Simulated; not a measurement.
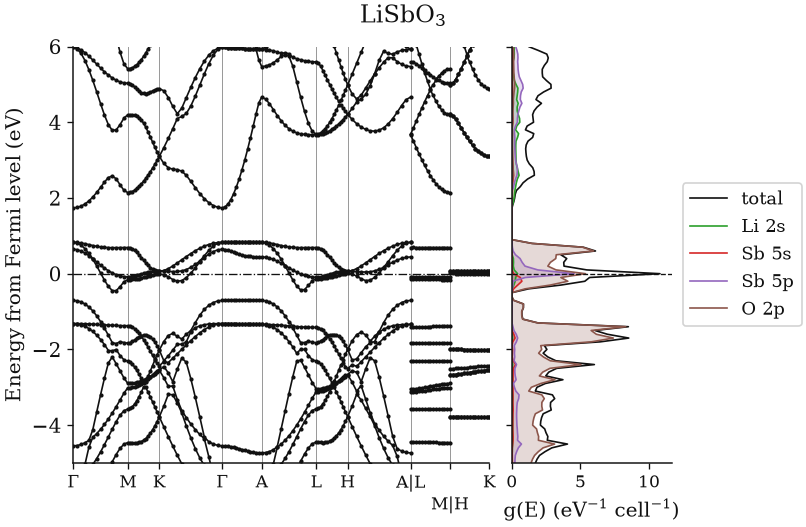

Band structure and density of states of LiSbO$_{3}$, space group P6/mmm, 5 atoms in the cell. Method: DFT PBE, scalar-relativistic, plane waves, PAW, no spin polarisation, 9×9×8 k mesh, 420 eV cutoff. Energies are counted from the Fermi level. The partial curves are projected on Löwdin-orthogonalised atomic shells; they sum to less than the total at higher energies, where shells without a projector contribute.

A metal: bands cross the Fermi level along this path. The last band that the electron count would fill rises to 0.65 eV above the Fermi level at Γ, leaving holes there, and the next band dips to 0.10 eV below it at L, holding electrons: an overlap of 0.74 eV. The density of states at the Fermi level isn't well fixed here: it changes fast, and within 0.3 eV it runs from 3.6 to 11 per eV and cell. By projected weight, the states within 0.3 eV of the Fermi level are O 2p (65 %) and Sb 5p (25 %).

The structure is an invented one, so it need not be a known or stable phase. The run has no spin polarisation, and a density of states this high at the Fermi level may favour a magnetic state.

Timing: the PBE single point behind this (5 atoms in its input) took 73 s on one thread of Arm Neoverse V1, with a peak memory of 0.48 GiB. Launch command: `dft run input.yaml --threads 1 --pin off --max-ram 2048MiB --backend cpu --events-out ev --progress --plain --runs-dir out`. The host was shared, and the program was a development build.
